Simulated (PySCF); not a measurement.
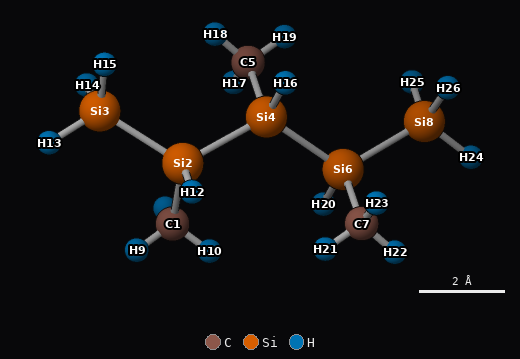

*The structure (ball-and-stick view, seen at a tilt; atoms are numbered from 1 in the order of the input).*

NMR shielding calculation, with input and output: C₃H₁₈Si₅

- system: C₃H₁₈Si₅
- method: GIAO PBE0/pcSseg-1 NMR shielding, non-relativistic, gas phase (PySCF 2.14.0)

The geometry comes from this level: GFN2-xTB. Figures and captions count atoms from 1; the log counts them from 0 in places.

**Log**
```
coarse grid: 22544 points
cycle   1  E = -1571.6818514716  dE = -9.653e-02  |g| = 5.278e-01  |ddm| = 4.373e+00
cycle   2  E = -1571.6547365884  dE =  2.711e-02  |g| = 6.070e-01  |ddm| = 9.187e-01
cycle   3  E = -1571.7536583470  dE = -9.892e-02  |g| = 3.280e-02  |ddm| = 5.462e-01
cycle   4  E = -1571.7539601023  dE = -3.018e-04  |g| = 1.256e-02  |ddm| = 6.953e-02
cycle   5  E = -1571.7540112135  dE = -5.111e-05  |g| = 4.299e-03  |ddm| = 2.692e-02
cycle   6  E = -1571.7540163703  dE = -5.157e-06  |g| = 7.974e-04  |ddm| = 5.275e-03
final grid: 189952 points
cycle   7  E = -1571.7973701379  dE = -3.312e-05  |g| = 8.362e-03  |ddm| = 3.057e-02
cycle   8  E = -1571.7973619088  dE =  8.229e-06  |g| = 9.945e-03  |ddm| = 1.517e-02
cycle   9  E = -1571.7973875961  dE = -2.569e-05  |g| = 4.402e-04  |ddm| = 8.477e-03
cycle  10  E = -1571.7973876326  dE = -3.649e-08  |g| = 1.196e-04  |ddm| = 6.906e-04
cycle  11  E = -1571.7973876365  dE = -3.953e-09  |g| = 4.584e-05  |ddm| = 2.230e-04
cycle  12  E = -1571.7973876371  dE = -5.680e-10  |g| = 9.732e-06  |ddm| = 5.455e-05
```

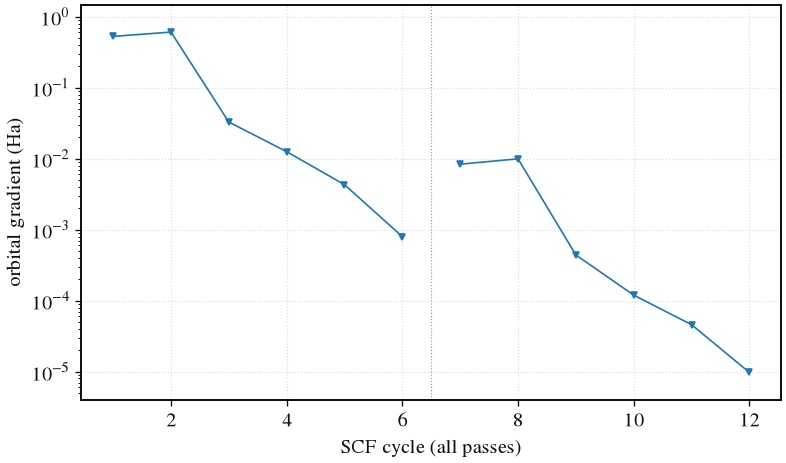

*Convergence of the self-consistent field: orbital gradient against the SCF cycle. The dotted line marks the change from a coarse to the final integration grid.*

The first 6 cycles use a coarse grid, the final grid takes over at cycle 7, and the field converges after 12 cycles in all.

```
converged SCF energy = -1571.7973876371

GIAO shielding tensors (ppm)
atom      isotropic    diamagn.    paramagn.     s11        s22        s33       span
  0 C      194.414     254.425     -60.011    187.682    196.740    198.820     11.138
  1 Si     430.782     882.980    -452.198    406.366    420.638    465.343     58.977
  2 Si     463.556     880.602    -417.046    444.447    460.701    485.520     41.073
  3 Si     423.577     883.516    -459.939    393.606    416.644    460.482     66.877
  4 C      194.518     255.082     -60.564    187.046    197.076    199.432     12.387
  5 Si     430.457     883.122    -452.665    399.928    417.039    474.405     74.477
  6 C      193.968     253.727     -59.759    188.341    196.072    197.490      9.149
  7 Si     463.050     880.563    -417.513    442.063    461.943    485.143     43.081
  8 H       31.383      29.787       1.596     25.813     28.442     39.895     14.081
  9 H       31.332      33.737      -2.405     25.213     30.297     38.487     13.274
 10 H       31.603      32.981      -1.377     27.747     29.378     37.686      9.939
 11 H       27.607      31.588      -3.981     24.374     25.744     32.703      8.329
 12 H       28.144      28.752      -0.607     24.436     25.660     34.337      9.901
 13 H       28.248      29.584      -1.337     24.507     27.147     33.089      8.581
 14 H       28.246      29.368      -1.122     24.378     26.231     34.128      9.751
 15 H       27.678      32.583      -4.906     24.626     25.932     32.474      7.847
 16 H       31.707      33.577      -1.871     28.142     29.366     37.612      9.469
 17 H       31.520      32.334      -0.814     25.560     29.666     39.333     13.772
 18 H       31.479      32.265      -0.786     25.357     29.800     39.281     13.924
 19 H       27.626      32.223      -4.597     24.670     26.443     31.764      7.095
 20 H       31.393      33.466      -2.072     25.231     30.591     38.358     13.127
 21 H       31.409      29.479       1.930     25.937     28.410     39.879     13.941
 22 H       31.638      32.139      -0.501     27.631     28.941     38.342     10.712
 23 H       28.122      28.702      -0.580     24.449     25.631     34.287      9.838
 24 H       28.227      29.398      -1.172     24.097     26.920     33.663      9.566
 25 H       28.243      29.365      -1.122     24.733     26.333     33.662      8.929
```

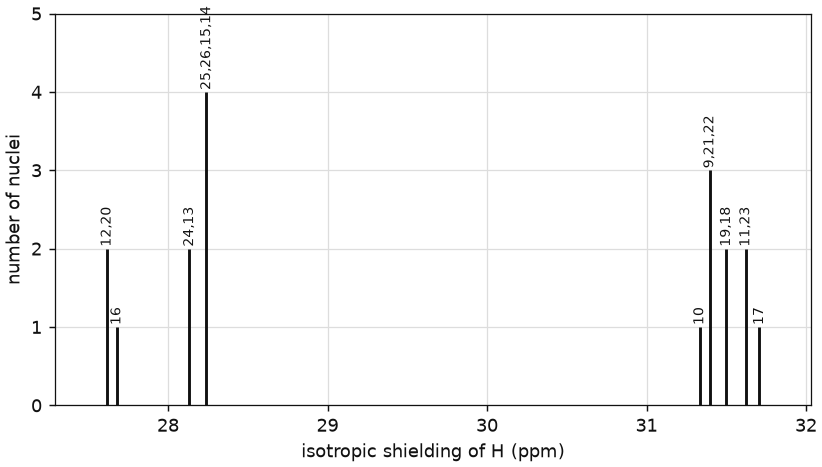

*Isotropic shieldings of the hydrogen nuclei in this fixed geometry, labelled by atom number; shielding grows to the right, so chemical shift grows to the left.*

The least shielded is H12 (27.6 ppm), the most shielded H17 (31.7 ppm).

This output came from the following input.

**Input**
```
{"job": {"xc": "PBE0", "basis": "pcSseg-1", "kind": "nmr", "pop": false}, "charge": 0, "multiplicity": 1}
C      2.072083    -1.811408     0.700245
Si     1.958241    -0.337833    -0.512415
Si     3.927506     0.894201    -0.373291
Si    -0.068482     0.754361    -0.074214
C      0.235050     2.002883     1.338241
Si    -1.960190    -0.500126     0.506467
C     -2.267738    -1.737609    -0.914373
Si    -3.936243     0.626268     0.997723
H      2.941894    -2.429737     0.498518
H      1.195818    -2.450122     0.633971
H      2.148345    -1.470061     1.729055
H      1.869627    -0.971466    -1.849893
H      5.158116     0.146158    -0.653587
H      4.109713     1.465193     0.966411
H      3.914663     2.027802    -1.302739
H     -0.396225     1.602952    -1.246112
H      0.484120     1.496189     2.266251
H      1.053196     2.677720     1.104511
H     -0.645268     2.609995     1.526556
H     -1.613013    -1.358870     1.666789
H     -1.385252    -2.338031    -1.115274
H     -3.080628    -2.419295    -0.682487
H     -2.525869    -1.221943    -1.834822
H     -5.081586    -0.226977     1.334976
H     -3.752209     1.527651     2.139852
H     -4.376714     1.464718    -0.122450
```

The first line tells a small driver script what to run in PySCF; the rest is the geometry in Å.

Run as:
```bash
OMP_NUM_THREADS=1 python <driver script> task.json out
```

**Results in brief**

| quantity | value |
| --- | --- |
| outcome | converged |
| total energy | −1571.797388 hartree |
| HOMO | −7.63 eV |
| LUMO | −1.22 eV |
| dipole moment | 0.73 D |
| isotropic shielding, C | 194.0 to 194.5 ppm |
| isotropic shielding, Si | 423.6 to 463.6 ppm |
| isotropic shielding, H | 27.6 to 31.7 ppm |
| hardware | 1 CPU thread, shared host |
| wall time | 53 s |
| peak memory | 1.6 GiB |
